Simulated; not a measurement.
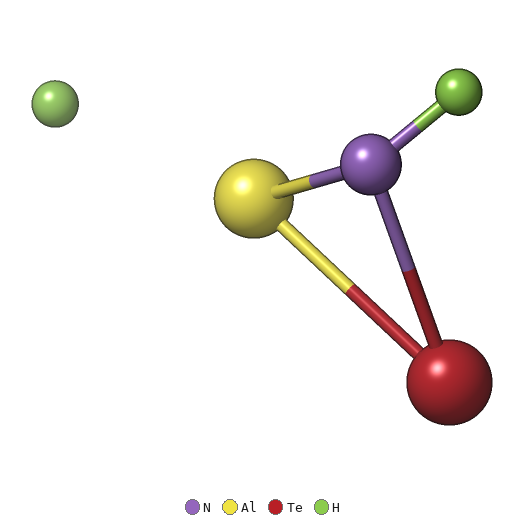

Geometry: moved along internal coordinates away from the minimum. Level of theory: RHF-CCSD(T), frozen core with filled d shells/def2-TZVPP, core potentials on Te.

Question: Give the T1 diagnostic at this level.

Answer: 0.020.

Timing: the run behind this (5 atoms in its input) needed 16 s on 2 threads (processor not recorded). The program was a development build.
